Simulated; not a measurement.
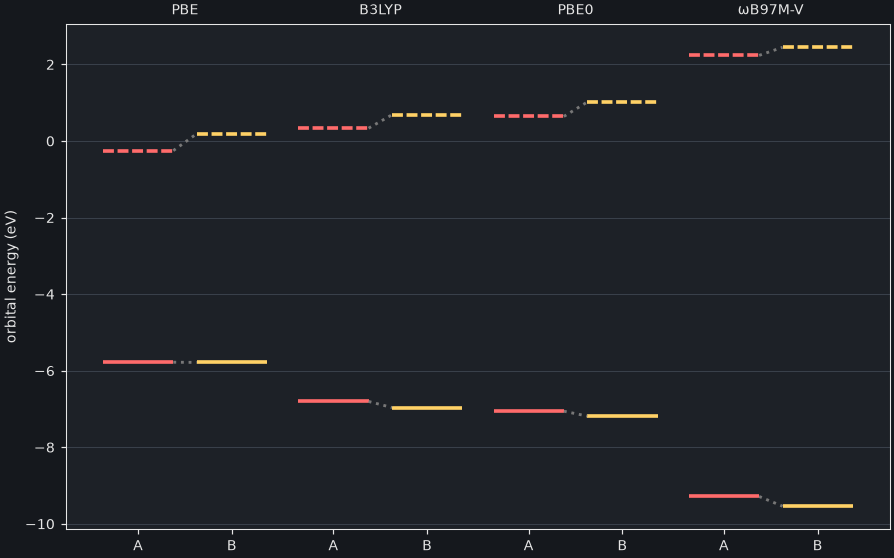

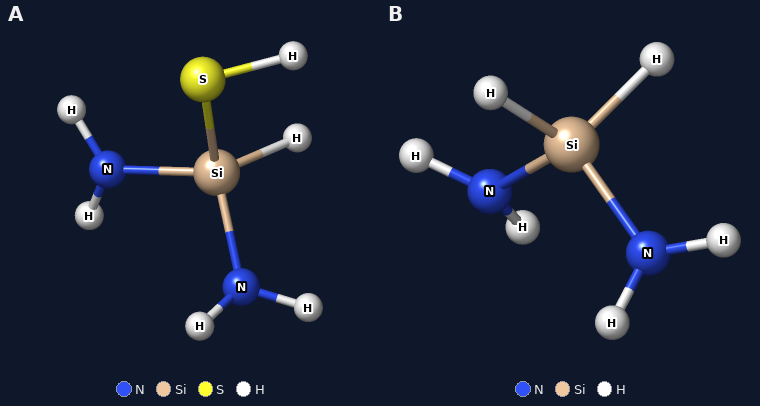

One change: A, SiN₂H₆S (SMILES N[SiH](N)S), becomes B, SiN₂H₆ (SMILES N[SiH2]N). SH on Si is replaced by H. HOMO (solid) and LUMO (dashed) computed in def2-TZVPP at PBE0-D4/def2-TZVP geometries, both minima by their frequencies, gas phase. Empty levels above zero depend strongly on the basis.

### What does the change do to HOMO and LUMO?

PBE: the HOMO hardly moves, the LUMO rises by 0.44 eV, and the separation goes from 5.53 to 5.97 eV. B3LYP: the HOMO falls by 0.16 eV, the LUMO rises by 0.35 eV, and the separation goes from 7.14 to 7.65 eV. PBE0: the HOMO falls by 0.13 eV, the LUMO rises by 0.38 eV, and the separation goes from 7.70 to 8.20 eV. ωB97M-V: the HOMO falls by 0.26 eV, the LUMO rises by 0.21 eV, and the separation goes from 11.52 to 11.99 eV.

### Do the functionals agree on the effect?

They agree on the direction for both levels; the HOMO shift lies between −0.26 and −0.01 eV and the LUMO shift between 0.21 and 0.44 eV, while the separations themselves differ by up to 6.0 eV between functionals.
